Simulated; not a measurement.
# Single-point calculation, with input and output: C2H2FGe

C2H2FGe, multiplicity 2, computed with revPBE/cc-pVDZ, UKS.

A bond length was changed on purpose from its optimised value.

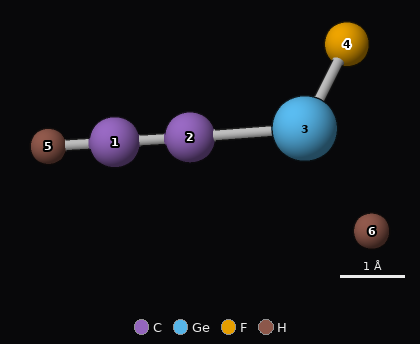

The structure as given in the input (ball-and-stick view, seen on its broad side; atoms are numbered from 1 in the order of the input). Sticks mark near contacts. Bond lengths as drawn: C–C 1.21 Å, C–Ge 1.89 Å, C–H 1.07 Å and F–Ge 1.74 Å.

**Input file**
```yaml
crystal:
  periodic: [false, false, false]
  atoms:
    - {symbol: C, position_ang: [-0.112633, -0.286817, -2.020137]}
    - {symbol: C, position_ang: [0.152767, -0.326717, -0.842537]}
    - {symbol: Ge, position_ang: [0.807667, -0.382417, 0.929263]}
    - {symbol: F, position_ang: [0.124767, -1.803717, 1.668463]}
    - {symbol: H, position_ang: [-0.370333, -0.254317, -3.054437]}
    - {symbol: H, position_ang: [0.172500, 1.183400, 2.017600]}
basis:
  gaussian:
    orbitals: cc-pVDZ
magnetization:
  spin_polarized: true
  initial_magnetization: 1
hamiltonian:
  xc: {name: revPBE}
accuracy: high
output:
  orbitals: {seedname: orbitals}
```

Hardware: 1 thread of Arm Neoverse V2, 24 GiB of memory available, shared host.

Launch command:
```bash
dft run run.yaml --threads 1 --pin off --max-ram 2610MiB --events-out events.jsonl --progress --plain --runs-dir runs
```

**Output**
```
Functional definition: revPBE
  name "revPBE"
  parameter kappa = 1.245
  parameter beta = 0.06672455060314922
  exchange = pbe_x(kappa = kappa, mu = beta*pi^2/3)
  correlation = pbe_c(beta = beta)
1649 factors; integrals over basis functions are off by at most 4.4e-9 eV
mean field evaluation 1: about -61324.2261 eV, gradient 3.9e1 eV
mean field evaluation 2: about -61264.0115 eV, gradient 9.9e1 eV
mean field evaluation 4: about -61329.9756 eV, gradient 2.0e1 eV
mean field evaluation 8: about -61332.1300 eV, gradient 4.0e-1 eV
mean field evaluation 16: about -61332.1278 eV, gradient 7.1e-4 eV
mean field -61332.12781859 eV, -2253.9141249238 hartree, gradient 1.0e-7 eV, S^2 0.756599; 0 other end points of the search recorded, 0 dependent functions left out
reference -61332.12782243 eV, -2253.9141250650 hartree; 28, 27 occupied and 51, 52 virtual orbitals, 1649 factors
Total energy: -61332.12782243 eV, -2253.9141250650 hartree
```

**Results in brief**

| quantity | value |
| --- | --- |
| outcome | converged |
| total energy | −2253.914125 hartree |
| basis functions | 79 |
| ⟨S²⟩ | 0.757 |
| SCF solution under orbital rotations | stable |
| HOMO (either spin) | −5.62 eV |
| LUMO (either spin) | −4.38 eV |
| wall time | 9 s |
| peak memory | 0.23 GiB |
